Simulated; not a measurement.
## Run report: SiHF2, geometry relaxation

- system: SiHF2, multiplicity 2
- method: PBE0/def2-SVP, UKS

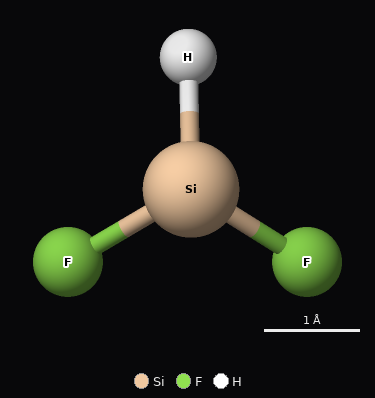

Fig. 1: The input geometry (ball-and-stick view, seen on its broad side). Bond lengths as drawn: F–Si 1.58 Å and H–Si 1.46 Å.

**Results in brief**

| quantity | value |
| --- | --- |
| outcome | converged |
| total energy | −489.269376 hartree |
| basis functions | 51 |
| largest force | 0.005 eV/Å |
| ⟨S²⟩ | 0.752 |
| SCF solution under orbital rotations | stable |
| dipole moment | 1.60 D |
| hardware | 1 thread of Arm Neoverse V2, 24 GiB of memory available, shared host |
| wall time | 8.4 s |
| peak memory | 0.12 GiB |

**Input file**
```yaml
crystal:
  periodic: [false, false, false]
  atoms:
    - symbol: Si
      position_ang: [0.121400, -0.236200, 0.285200]
    - symbol: F
      position_ang: [0.731800, -1.405100, -0.592400]
    - symbol: F
      position_ang: [-1.315500, -0.739700, 0.722100]
    - symbol: H
      position_ang: [0.954100, -0.003800, 1.464900]
basis:
  gaussian: {orbitals: def2-SVP}
relax: {}
hamiltonian: {xc: pbe0}
magnetization: {spin_polarized: true, initial_magnetization: 1}
```

Command:
```bash
dft run molecule.yaml --threads 1 --pin off --max-ram 3480MiB --events-out events.jsonl --progress --plain --runs-dir runs
```

**The program's output**
```
The last accepted step is kept in runs//last_step.txt (removed where the run ends without a failure and the disk answers)
Functional definition: PBE0
  name "PBE0"
  parameter a = 0.25
  parameter kappa = 0.804
  parameter beta = 0.06672455060314922
  exchange = (1 - a)*pbe_x(kappa = kappa, mu = beta*pi^2/3) + a*exact_x
  correlation = pbe_c(beta = beta)
502 factors; integrals over basis functions are off by at most 2.8e-4 eV
mean field evaluation 1: about -13311.4091 eV, gradient 2.7e1 eV
mean field evaluation 2: about -13308.6746 eV, gradient 4.1e1 eV
mean field evaluation 4: about -13313.6311 eV, gradient 2.2e-1 eV
mean field evaluation 8: about -13313.6322 eV, gradient 5.6e-3 eV
mean field -13313.63218018 eV, -489.2669583175 hartree, gradient 2.4e-5 eV, S^2 0.751516; 0 other end points of the search recorded, 0 dependent functions left out
the calculation of the forces begins
reference -13313.63220045 eV, -489.2669590624 hartree; 17, 16 occupied and 34, 35 virtual orbitals, 502 factors
relax step   1: F+E_penalty+E_count = -13313.63218018 eV  Δ(F+E_penalty+E_count) = +0.000e0 eV  max|allowed force component| = 1.348e0 eV/Å  Δτ_max = 0.0000 Å  (23 SCF iters, accepted)
these checks for a lower state are left out or cut short: starts, cluster_reference, orbital_swaps, neighbouring_geometries, increment
502 factors; integrals over basis functions are off by at most 2.8e-4 eV
mean field evaluation 16: about -13313.6804 eV, gradient 1.8e-2 eV
mean field -13313.68136186 eV, -489.2687657111 hartree, gradient 2.0e-5 eV, S^2 0.751738; 0 other end points of the search recorded, 0 dependent functions left out
the calculation of the forces begins
reference -13313.68138185 eV, -489.2687664457 hartree; 17, 16 occupied and 34, 35 virtual orbitals, 502 factors
relax step   2: F+E_penalty+E_count = -13313.68136186 eV  Δ(F+E_penalty+E_count) = -4.918e-2 eV  max|allowed force component| = 6.758e-1 eV/Å  Δτ_max = 0.0291 Å  (24 SCF iters, accepted)
these checks for a lower state are left out or cut short: starts, cluster_reference, orbital_swaps, neighbouring_geometries, increment
502 factors; integrals over basis functions are off by at most 2.8e-4 eV
mean field -13313.69763994 eV, -489.2693639194 hartree, gradient 1.1e-5 eV, S^2 0.751820; 0 other end points of the search recorded, 0 dependent functions left out
the calculation of the forces begins
reference -13313.69765982 eV, -489.2693646499 hartree; 17, 16 occupied and 34, 35 virtual orbitals, 502 factors
relax step   3: F+E_penalty+E_count = -13313.69763994 eV  Δ(F+E_penalty+E_count) = -1.628e-2 eV  max|allowed force component| = 3.557e-2 eV/Å  Δτ_max = 0.0219 Å  (24 SCF iters, accepted)
these checks for a lower state are left out or cut short: starts, cluster_reference, orbital_swaps, neighbouring_geometries, increment
502 factors; integrals over basis functions are off by at most 2.8e-4 eV
mean field -13313.69785699 eV, -489.2693718957 hartree, gradient 1.1e-5 eV, S^2 0.751826; 0 other end points of the search recorded, 0 dependent functions left out
the calculation of the forces begins
reference -13313.69787682 eV, -489.2693726247 hartree; 17, 16 occupied and 34, 35 virtual orbitals, 502 factors
relax step   4: F+E_penalty+E_count = -13313.69785699 eV  Δ(F+E_penalty+E_count) = -2.170e-4 eV  max|allowed force component| = 4.353e-2 eV/Å  Δτ_max = 0.0051 Å  (23 SCF iters, accepted)
these checks for a lower state are left out or cut short: starts, cluster_reference, orbital_swaps, neighbouring_geometries, increment
502 factors; integrals over basis functions are off by at most 2.7e-4 eV
mean field evaluation 32: about -13313.6979 eV, gradient 8.2e-3 eV
mean field -13313.69790600 eV, -489.2693736971 hartree, gradient 1.5e-5 eV, S^2 0.751801; 0 other end points of the search recorded, 0 dependent functions left out
the calculation of the forces begins
reference -13313.69792586 eV, -489.2693744267 hartree; 17, 16 occupied and 34, 35 virtual orbitals, 502 factors
relax step   5: F+E_penalty+E_count = -13313.69790600 eV  Δ(F+E_penalty+E_count) = -4.902e-5 eV  max|allowed force component| = 2.544e-2 eV/Å  Δτ_max = 0.0039 Å  (24 SCF iters, accepted)
these checks for a lower state are left out or cut short: starts, cluster_reference, orbital_swaps, neighbouring_geometries, increment
502 factors; integrals over basis functions are off by at most 2.8e-4 eV
mean field -13313.69794335 eV, -489.2693750695 hartree, gradient 5.8e-5 eV, S^2 0.751812; 0 other end points of the search recorded, 0 dependent functions left out
the calculation of the forces begins
reference -13313.69796320 eV, -489.2693757989 hartree; 17, 16 occupied and 34, 35 virtual orbitals, 502 factors
relax step   6: F+E_penalty+E_count = -13313.69794335 eV  Δ(F+E_penalty+E_count) = -3.735e-5 eV  max|allowed force component| = 3.085e-3 eV/Å  Δτ_max = 0.0014 Å  (18 SCF iters, accepted)
```

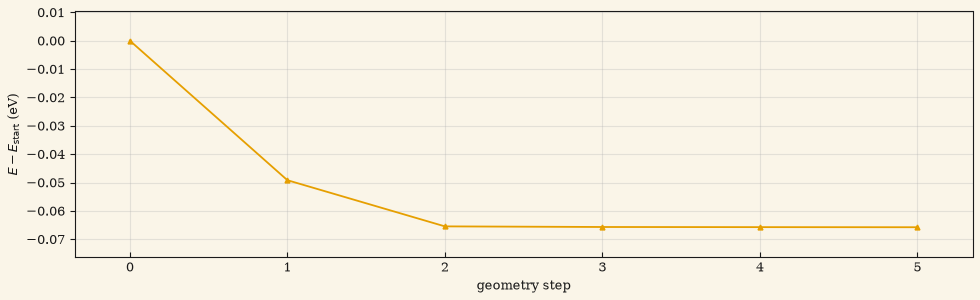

Fig. 2: Progress of the relaxation, step by step (the first geometry is step 0 here and step 1 in the log).

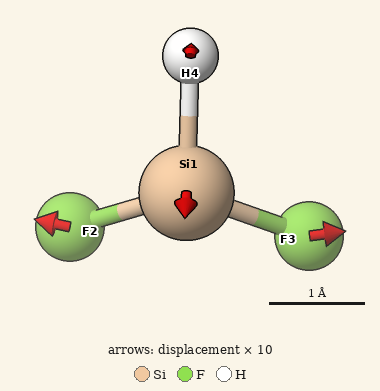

Fig. 3: The starting structure with the displacements as red arrows, magnified 10 times (ball-and-stick view, seen at a tilt). The two geometries are laid on each other by the best rigid fit. The energy falls by 0.066 eV in 5 geometry steps. The largest force component goes from 1.3 to 0.0031 eV/Å. The largest moves after the best rigid fit, 0.040 Å, are those of F2 and F3. Largest moves by element: F 0.040 Å, Si 0.032 Å, H 0.016 Å. Among the contacts that change: Si1–H4 1.463 → 1.500 Å, Si1–F2 1.584 → 1.618 Å. Among the angles that change: F2–Si1–H4 110.2° → 107.9°. (Atoms are counted from 1 in the order of the input.)

```
502 factors; integrals over basis functions are off by at most 2.8e-4 eV
mean field -13313.69794335 eV, -489.2693750695 hartree, gradient 5.8e-5 eV, S^2 0.751812; 1 other end points of the search recorded, 0 dependent functions left out
the calculation of the forces begins
reference -13313.69796320 eV, -489.2693757989 hartree; 17, 16 occupied and 34, 35 virtual orbitals, 502 factors
Total energy: -13313.69796320 eV, -489.2693757989 hartree
Atom 0 at     0.109803    -0.220518     0.259301 Å, force    -0.002723    -0.002307    -0.003085 eV/Å
Atom 1 at     0.766892    -1.419544    -0.606481 Å, force    -0.000353     0.001333     0.000933 eV/Å
Atom 2 at    -1.344861    -0.733268     0.749247 Å, force     0.001474     0.000740    -0.000233 eV/Å
Atom 3 at     0.959966    -0.011470     1.477733 Å, force     0.001602     0.000235     0.002386 eV/Å
Dipole moment:     0.137817     0.295924     0.064875 e Å
```

**Trajectory as extended XYZ (Å, eV, eV/Å), 6 frames, from step=1 to step=6**
```
4
Properties=species:S:1:pos:R:3:forces:R:3 step=1 energy=-13313.63218
Si    0.1214   -0.2362    0.2852    0.1502   1.3478  -0.4479
F     0.7318   -1.4051   -0.5924    0.6587  -0.9621  -0.6672
F    -1.3155   -0.7397    0.7221   -1.1862  -0.3628   0.5167
H     0.9541   -0.0038    1.4649    0.3772  -0.0229   0.5984
4
Properties=species:S:1:pos:R:3:forces:R:3 step=2 energy=-13313.68136
Si    0.1125   -0.2197    0.2630    0.1929   0.6212  -0.0138
F     0.7468   -1.4123   -0.5925    0.3621  -0.4969  -0.4109
F    -1.3235   -0.7395    0.7367   -0.6758  -0.1598   0.2551
H     0.9560   -0.0134    1.4726    0.1207   0.0356   0.1696
4
Properties=species:S:1:pos:R:3:forces:R:3 step=3 energy=-13313.69764
Si    0.1114   -0.2202    0.2616    0.0007   0.0168  -0.0074
F     0.7611   -1.4204   -0.6069    0.0356  -0.0062  -0.0035
F    -1.3438   -0.7364    0.7443   -0.0169   0.0109   0.0302
H     0.9631   -0.0078    1.4808   -0.0194  -0.0215  -0.0193
4
Properties=species:S:1:pos:R:3:forces:R:3 step=4 energy=-13313.69786
Si    0.1102   -0.2182    0.2588   -0.0081  -0.0435   0.0093
F     0.7648   -1.4201   -0.6055    0.0073   0.0180  -0.0025
F    -1.3436   -0.7350    0.7480    0.0032   0.0193   0.0001
H     0.9604   -0.0115    1.4784   -0.0024   0.0063  -0.0068
4
Properties=species:S:1:pos:R:3:forces:R:3 step=5 energy=-13313.69791
Si    0.1096   -0.2218    0.2596   -0.0016   0.0254  -0.0153
F     0.7682   -1.4191   -0.6068   -0.0026  -0.0128  -0.0011
F    -1.3454   -0.7322    0.7501   -0.0056  -0.0118   0.0008
H     0.9594   -0.0117    1.4769    0.0098  -0.0009   0.0157
4
Properties=species:S:1:pos:R:3:forces:R:3 step=6 energy=-13313.69794
Si    0.1098   -0.2205    0.2593   -0.0027  -0.0023  -0.0031
F     0.7669   -1.4195   -0.6065   -0.0004   0.0013   0.0009
F    -1.3449   -0.7333    0.7492    0.0015   0.0007  -0.0002
H     0.9600   -0.0115    1.4777    0.0016   0.0002   0.0024
```
